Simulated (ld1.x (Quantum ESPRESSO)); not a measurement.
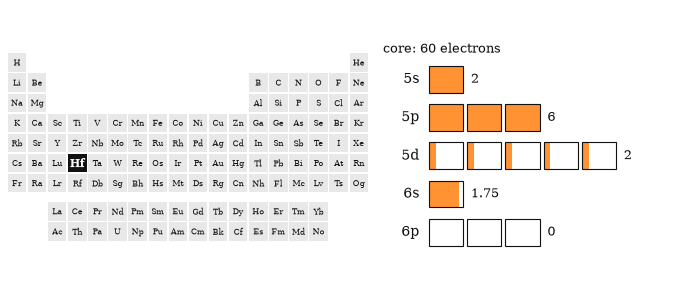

Figure 1. Left, the place of hafnium in the periodic table; right, the valence shells of the reference configuration: a box for each of the 2l + 1 orbitals, shaded by the share of the shell that is filled, with the electron count at the right.

**Pseudopotential generation for Hf**

System: hafnium (Hf, Z = 72), core [Kr] 4d10 4f14, reference valence 5s2 5p6 5d2 6s1.75 6p0 (an ion of charge +0.25), valence charge 12.
Method: TM potential, PBEsol, scalar-relativistic, made with ld1.x (Quantum ESPRESSO) 7.5.

**Input file**
```
 &input
   title='Hf', zed=72., rel=1, dft='PBESOL', iswitch=3,
   config='[Xe] 4f14 5d2 6s1.75 6p0',
   nld=3, rlderiv=2.40, eminld=-7.0, emaxld=5.0, deld=0.02
 /
 &inputp
   pseudotype=2, tm=.true., lloc=1,
   nlcc=.true., new_core_ps=.true., rcore=0.65,
   file_pseudopw='Hf.UPF', file_wfcaegen='ae.wfc', file_wfcncgen='nc.wfc', file_beta='beta', file_chi='chi'
 /
3
5S  1  0   2.00   0.00  1.30  1.30  0.0
5D  3  2   2.00   0.00  1.60  1.60  0.0
5P  2  1   6.00   0.00  2.20  2.20  0.0
 &test
   configts(1)='5s2 5p6 5d2 6s1.75 6p0'
 /
```

Hardware: 1 CPU thread, shared host.

Command:
```bash
ld1.x < Hf.in > Hf.out
```

**The program's output**
```
     Program LD1 v.7.5
     --------------------------- All-electron run ----------------------------

     Hf
     scalar relativistic calculation

     atomic number is 72.00
     dft =PBESOL   lsd =0 sic =0 latt =0  beta=0.20 tr2=1.0E-14
     Exchange-correlation= PBESOL
                           (   1   4  10   8   0   0   0)
     mesh =1271 r(mesh) =  99.31870 a.u. xmin = -7.00 dx = 0.01250
     1 Ry =  13.60569312 eV, c = 137.03599908

     n l     nl                  e(Ry)          e(Ha)          e(eV)
     1 0     1S 1( 2.00)     -4796.9128     -2398.4564    -65265.3238
     2 0     2S 1( 2.00)      -820.4804      -410.2402    -11163.2051
     2 1     2P 1( 6.00)      -720.4934      -360.2467     -9802.8127
     3 0     3S 1( 2.00)      -187.0228       -93.5114     -2544.5750
     3 1     3P 1( 6.00)      -157.1582       -78.5791     -2138.2465
     4 0     4S 1( 2.00)       -37.7498       -18.8749      -513.6124
     4 1     4P 1( 6.00)       -27.9521       -13.9761      -380.3083
     3 2     3D 1(10.00)      -121.8088       -60.9044     -1657.2930
     5 0     5S 1( 2.00)        -5.0456        -2.5228       -68.6492
     5 1     5P 1( 6.00)        -2.7344        -1.3672       -37.2030
     4 2     4D 1(10.00)       -15.2965        -7.6483      -208.1199
     4 3     4F 1(14.00)        -1.3574        -0.6787       -18.4681
     5 2     5D 1( 2.00)        -0.3118        -0.1559        -4.2423
     6 0     6S 1( 1.75)        -0.4800        -0.2400        -6.5313
     6 1     6P 1( 0.00)        -0.1861        -0.0930        -2.5315

     final scf error:  8.9E-15 reached in  28 iterations

     Etot =  -30147.220509 Ry,  -15073.610255 Ha, -410173.830760 eV

     Ekin =   33033.884152 Ry,   16516.942076 Ha,  449448.890436 eV
     Encl =  -74378.437679 Ry,  -37189.218839 Ha,-1011970.198026 eV
     Eh   =   11803.288686 Ry,    5901.644343 Ha,  160591.923701 eV
     Exc  =    -605.955668 Ry,    -302.977834 Ha,   -8244.446871 eV

     normalization and overlap integrals

     s(1S/1S) =  1.000000  <r> =   0.0190  <r2> =    0.0005  r(max) =   0.0120
     s(2S/2S) =  1.000000  <r> =   0.0804  <r2> =    0.0076  r(max) =   0.0679
     s(2P/2P) =  1.000000  <r> =   0.0717  <r2> =    0.0063  r(max) =   0.0556
     s(3S/3S) =  1.000000  <r> =   0.2087  <r2> =    0.0498  r(max) =   0.1917
     s(3P/3P) =  1.000000  <r> =   0.2086  <r2> =    0.0504  r(max) =   0.1893
     s(4S/4S) =  1.000000  <r> =   0.4683  <r2> =    0.2477  r(max) =   0.4375
     s(4P/4P) =  1.000000  <r> =   0.4978  <r2> =    0.2820  r(max) =   0.4599
     s(3D/3D) =  1.000000  <r> =   0.1890  <r2> =    0.0419  r(max) =   0.1550
     s(5S/5S) =  1.000000  <r> =   1.1347  <r2> =    1.4495  r(max) =   1.0109
     s(5P/5P) =  1.000000  <r> =   1.3424  <r2> =    2.0511  r(max) =   1.1599
     s(4D/4D) =  1.000000  <r> =   0.5353  <r2> =    0.3325  r(max) =   0.4716
     s(4F/4F) =  1.000000  <r> =   0.6773  <r2> =    0.5955  r(max) =   0.4542
     s(5D/5D) =  1.000000  <r> =   2.4337  <r2> =    7.3297  r(max) =   1.6876
     s(6S/6S) =  1.000000  <r> =   3.3675  <r2> =   12.8801  r(max) =   2.8529
     s(6P/6P) =  1.000000  <r> =   4.7437  <r2> =   25.9340  r(max) =   3.8994

     ------------------------ End of All-electron run ------------------------

     --------------------- Generating NC pseudopotential ---------------------

      Generating local pot.: lloc=1, matching radius rcloc =   2.2000

      Computing core charge for nlcc:

       r > 0.65 : true rho core
      Core charge pseudized with two Bessel functions
      Integrated core pseudo-charge :  44.02

      Wfc   5S  rcut= 1.314  Using Troullier-Martins method

      Wfc   5D  rcut= 1.605  Using Troullier-Martins method

       Warning: n=2, l=0 expected 1 nodes, found 2
       Setting wfc to zero for this iteration
       (This warning will only be printed once per wavefunction)

     ------------------- End of pseudopotential generation -------------------

     --------------------------- All-electron run ----------------------------

     Hf
     scalar relativistic calculation

     atomic number is 72.00
     dft =PBESOL   lsd =0 sic =0 latt =0  beta=0.20 tr2=1.0E-14
     Exchange-correlation= PBESOL
                           (   1   4  10   8   0   0   0)
     mesh =1271 r(mesh) =  99.31870 a.u. xmin = -7.00 dx = 0.01250
     1 Ry =  13.60569312 eV, c = 137.03599908

     n l     nl                  e(Ry)          e(Ha)          e(eV)
     1 0     1S 1( 2.00)     -4796.9128     -2398.4564    -65265.3238
     2 0     2S 1( 2.00)      -820.4804      -410.2402    -11163.2051
     2 1     2P 1( 6.00)      -720.4934      -360.2467     -9802.8127
     3 0     3S 1( 2.00)      -187.0228       -93.5114     -2544.5750
     3 1     3P 1( 6.00)      -157.1582       -78.5791     -2138.2465
     4 0     4S 1( 2.00)       -37.7498       -18.8749      -513.6124
     4 1     4P 1( 6.00)       -27.9521       -13.9761      -380.3083
     3 2     3D 1(10.00)      -121.8088       -60.9044     -1657.2930
     5 0     5S 1( 2.00)        -5.0456        -2.5228       -68.6492
     5 1     5P 1( 6.00)        -2.7344        -1.3672       -37.2030
     4 2     4D 1(10.00)       -15.2965        -7.6483      -208.1199
     4 3     4F 1(14.00)        -1.3574        -0.6787       -18.4681
     5 2     5D 1( 2.00)        -0.3118        -0.1559        -4.2423
     6 0     6S 1( 1.75)        -0.4800        -0.2400        -6.5313
     6 1     6P 1( 0.00)        -0.1861        -0.0930        -2.5315

     final scf error:  8.9E-15 reached in  28 iterations

     Etot =  -30147.220509 Ry,  -15073.610255 Ha, -410173.830760 eV

     Ekin =   33033.884152 Ry,   16516.942076 Ha,  449448.890436 eV
     Encl =  -74378.437679 Ry,  -37189.218839 Ha,-1011970.198026 eV
     Eh   =   11803.288686 Ry,    5901.644343 Ha,  160591.923701 eV
     Exc  =    -605.955668 Ry,    -302.977834 Ha,   -8244.446871 eV

     normalization and overlap integrals

     s(1S/1S) =  1.000000  <r> =   0.0190  <r2> =    0.0005  r(max) =   0.0120
     s(2S/2S) =  1.000000  <r> =   0.0804  <r2> =    0.0076  r(max) =   0.0679
     s(2P/2P) =  1.000000  <r> =   0.0717  <r2> =    0.0063  r(max) =   0.0556
     s(3S/3S) =  1.000000  <r> =   0.2087  <r2> =    0.0498  r(max) =   0.1917
     s(3P/3P) =  1.000000  <r> =   0.2086  <r2> =    0.0504  r(max) =   0.1893
     s(4S/4S) =  1.000000  <r> =   0.4683  <r2> =    0.2477  r(max) =   0.4375
     s(4P/4P) =  1.000000  <r> =   0.4978  <r2> =    0.2820  r(max) =   0.4599
     s(3D/3D) =  1.000000  <r> =   0.1890  <r2> =    0.0419  r(max) =   0.1550
     s(5S/5S) =  1.000000  <r> =   1.1347  <r2> =    1.4495  r(max) =   1.0109
     s(5P/5P) =  1.000000  <r> =   1.3424  <r2> =    2.0511  r(max) =   1.1599
     s(4D/4D) =  1.000000  <r> =   0.5353  <r2> =    0.3325  r(max) =   0.4716
     s(4F/4F) =  1.000000  <r> =   0.6773  <r2> =    0.5955  r(max) =   0.4542
     s(5D/5D) =  1.000000  <r> =   2.4337  <r2> =    7.3297  r(max) =   1.6876
     s(6S/6S) =  1.000000  <r> =   3.3675  <r2> =   12.8801  r(max) =   2.8529
     s(6P/6P) =  1.000000  <r> =   4.7437  <r2> =   25.9340  r(max) =   3.8994

     ------------------------ End of All-electron run ------------------------

     Computing logarithmic derivative in   2.40994

       Warning: n=1, l=0 expected 0 nodes, found 1
       Setting wfc to zero for this iteration
       (This warning will only be printed once per wavefunction)

     Message from routine run_pseudo:
     Warning: convergence not achieved
     Computing logarithmic derivative in   2.40994
     Computing the partial wave expansion
     R is outside the sphere for l=    0 j= 0.00
       no projector for channel:   1
     R is outside the sphere for l=    2 j= 0.00

     ---------------------- Testing the pseudopotential ----------------------

     Hf
     scalar relativistic calculation

     atomic number is 72.00   valence charge is 12.00
     dft =PBESOL   lsd =0 sic =0 latt =0  beta=0.20 tr2=1.0E-14
     mesh =1271 r(mesh) =  99.31870 xmin = -7.00 dx = 0.01250

     n l     nl             e AE (Ry)        e PS (Ry)    De AE-PS (Ry)
     1 0     5S   1( 2.00)       -5.04562       -4.00376       -1.04186  !
     2 1     5P   1( 6.00)       -2.73437       -1.68644       -1.04793  !
     3 2     5D   1( 2.00)       -0.31181       -0.00000       -0.31181  !
     2 0     6S   1( 1.75)       -0.48004       -0.00000       -0.48004  !
     3 1     6P   1( 0.00)       -0.18606       -0.05582       -0.13024  !

     eps = 4.6E-04  iter =201

     Etot =  -30147.220509 Ry,  -15073.610255 Ha, -410173.830760 eV
     Etotps =  -280.000135 Ry,    -140.000067 Ha,   -3809.595911 eV

     Ekin =      26.539607 Ry,      13.269803 Ha,     361.089744 eV
     Encl =    -169.943500 Ry,     -84.971750 Ha,   -2312.199103 eV
     Ehrt =      72.636539 Ry,      36.318270 Ha,     988.270465 eV
     Ecxc =    -208.556272 Ry,    -104.278136 Ha,   -2837.552636 eV
     (Ecc =    -191.156413 Ry,     -95.578207 Ha,   -2600.815495 eV)
     Epseu=      -0.676510 Ry,      -0.338255 Ha,      -9.204382 eV

     ---------------------- End of pseudopotential test ----------------------
```

**Outcome**

- outcome: not converged
- wall time: 1.9 s

**Diagnosis**

The pseudo-atom did not reach self-consistency.
